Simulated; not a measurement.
## Run report: C3H9In, frequency calculation

C3H9In, SMILES [CH3][In]([CH3])[CH3], computed with HF/STO-3G, RHF.

The geometry was optimised with HF/STO-3G. Figures and captions count atoms from 1; the log counts them from 0 in places.

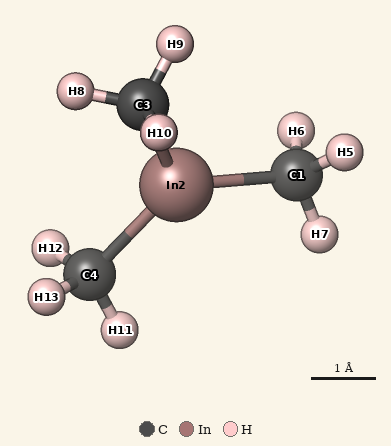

Figure 1. The input geometry (ball-and-stick view, seen at a tilt; atoms are numbered from 1 in the order of the input). Sticks mark near contacts. Bond lengths as drawn: C–H 1.08 Å and C–In 2.09 Å.

### Input
```yaml
crystal:
  periodic: [false, false, false]
  atoms:
    - symbol: C
      position_ang: [-0.490648, 1.834750, -0.872104]
    - symbol: In
      position_ang: [0.007080, -0.003276, -0.004941]
    - symbol: C
      position_ang: [1.428240, -0.085761, 1.528619]
    - symbol: C
      position_ang: [-0.926333, -1.757708, -0.659976]
    - symbol: H
      position_ang: [0.320735, 2.550843, -0.846576]
    - symbol: H
      position_ang: [-1.318981, 2.302013, -0.352253]
    - symbol: H
      position_ang: [-0.796975, 1.748396, -1.906724]
    - symbol: H
      position_ang: [1.256911, -0.897108, 2.224451]
    - symbol: H
      position_ang: [1.475404, 0.822809, 2.115173]
    - symbol: H
      position_ang: [2.424986, -0.237772, 1.130986]
    - symbol: H
      position_ang: [-1.233117, -1.715819, -1.697197]
    - symbol: H
      position_ang: [-1.825218, -1.960262, -0.089262]
    - symbol: H
      position_ang: [-0.301784, -2.635705, -0.555495]
basis:
  gaussian:
    orbitals: STO-3G
total_charge: 0
hamiltonian:
  xc: hf
phonons:
  temperatures: {t_min: 298.15, t_max: 298.15, t_step: 1}
```

Hardware: 1 thread of Arm Neoverse V1, 112 GiB of memory available, shared host.

Run as:
```bash
dft run run.yaml --threads 1 --pin off --max-ram 3480MiB --events-out events.jsonl --progress --plain --runs-dir runs
```

### Output
```
Functional definition: HF
  name "HF"
  exchange = exact_x
  correlation = 0
733 factors; integrals over basis functions are off by at most 1.8e-5 eV
mean field evaluation 1: about -157835.1120 eV, gradient 1.3e1 eV
mean field evaluation 2: about -157835.2068 eV, gradient 1.3e1 eV
mean field evaluation 4: about -157836.0238 eV, gradient 4.9e-1 eV
mean field evaluation 8: about -157836.0230 eV, gradient 9.3e-6 eV
mean field -157836.02303932 eV, -5800.3668615961 hartree, gradient 3.7e-5 eV, S^2 0.000000; 0 other end points of the search recorded, 0 dependent functions left out
the calculation of the forces begins
reference -157836.02303932 eV, -5800.3668615961 hartree; 38, 38 occupied and 13, 13 virtual orbitals, 733 factors
these checks for a lower state are left out or cut short: stability, starts, cluster_reference, orbital_swaps, neighbouring_geometries, increment
733 factors; integrals over basis functions are off by at most 1.8e-5 eV
mean field evaluation 16: about -157836.0228 eV, gradient 2.1e-6 eV
mean field -157836.02282811 eV, -5800.3668538343 hartree, gradient 2.1e-6 eV, S^2 0.000000; 0 other end points of the search recorded, 0 dependent functions left out
[... from here on the field's lines of each further geometry are left out, up to the last ...]
the calculation of the forces begins
reference -157836.02301747 eV, -5800.3668607932 hartree; 38, 38 occupied and 13, 13 virtual orbitals, 733 factors
these checks for a lower state are left out or cut short: stability, starts, cluster_reference, orbital_swaps, neighbouring_geometries, increment
733 factors; integrals over basis functions are off by at most 1.8e-5 eV
mean field -157836.02301572 eV, -5800.3668607288 hartree, gradient 2.1e-6 eV, S^2 0.000000; 0 other end points of the search recorded, 0 dependent functions left out
the calculation of the forces begins
reference -157836.02301572 eV, -5800.3668607288 hartree; 38, 38 occupied and 13, 13 virtual orbitals, 733 factors
Total energy: -157836.02303932 eV, -5800.3668615961 hartree
Atom 0 at    -0.490648     1.834750    -0.872104 Å, force     0.001030    -0.000976    -0.000452 eV/Å
Atom 1 at     0.007080    -0.003276    -0.004941 Å, force     0.000220    -0.000121    -0.000168 eV/Å
Atom 2 at     1.428240    -0.085761     1.528619 Å, force    -0.000941    -0.000435    -0.000415 eV/Å
Atom 3 at    -0.926333    -1.757708    -0.659976 Å, force     0.001023    -0.000297    -0.000350 eV/Å
Atom 4 at     0.320735     2.550843    -0.846576 Å, force    -0.000397     0.000538     0.000333 eV/Å
Atom 5 at    -1.318981     2.302013    -0.352253 Å, force    -0.000280     0.000879    -0.000421 eV/Å
Atom 6 at    -0.796975     1.748396    -1.906724 Å, force    -0.000693     0.000416     0.000175 eV/Å
Atom 7 at     1.256911    -0.897108     2.224451 Å, force     0.000581     0.001289     0.000295 eV/Å
Atom 8 at     1.475404     0.822809     2.115173 Å, force     0.000065    -0.001083     0.000413 eV/Å
Atom 9 at     2.424986    -0.237772     1.130986 Å, force     0.000547    -0.000025     0.000199 eV/Å
Atom 10 at    -1.233117    -1.715819    -1.697197 Å, force    -0.000508     0.000159     0.000375 eV/Å
Atom 11 at    -1.825218    -1.960262    -0.089262 Å, force    -0.000052    -0.000369    -0.000342 eV/Å
Atom 12 at    -0.301784    -2.635705    -0.555495 Å, force    -0.000595     0.000024     0.000357 eV/Å
Dipole moment:    -0.001277     0.000162     0.001132 e Å
Vibrations: 6.37 14.63 21.08 149.27 149.63 155.10 528.12 528.52 538.38 784.50 787.06 832.16 880.56 912.86 913.12 1623.07 1623.15 1630.12 1880.83 1881.99 1882.42 1884.18 1884.84 1886.60 3538.30 3538.36 3538.55 3708.13 3708.17 3708.39 3723.30 3723.67 3723.82 cm⁻¹, zero-point energy 3.489490 eV
```

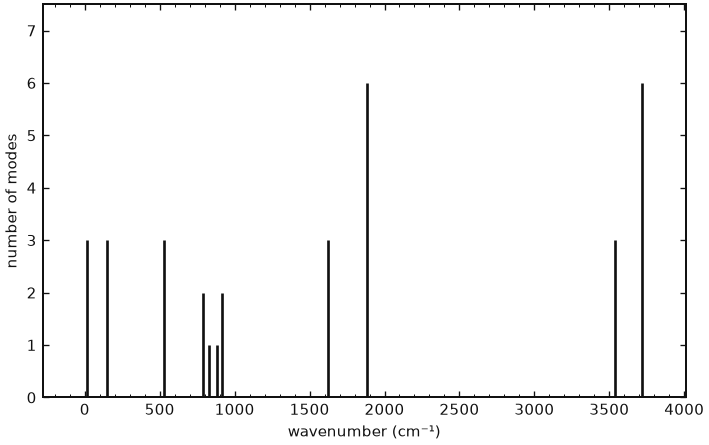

Figure 2. Harmonic vibrational wavenumbers from the force constants; neighbouring modes closer than 17 cm⁻¹ are counted in one stick. 33 modes from 6 to 3724 cm⁻¹, none imaginary.

### Key numbers

| quantity | value |
| --- | --- |
| outcome | converged |
| total energy | −5800.366862 hartree |
| basis functions | 51 |
| largest force | 0.001 eV/Å |
| zero-point energy | 0.128236 hartree |
| dipole moment | 0.01 D |
| wavenumbers, lowest and highest | 6 and 3724 cm⁻¹ |
| wall time | 2.4 min |
| peak memory | 0.12 GiB |
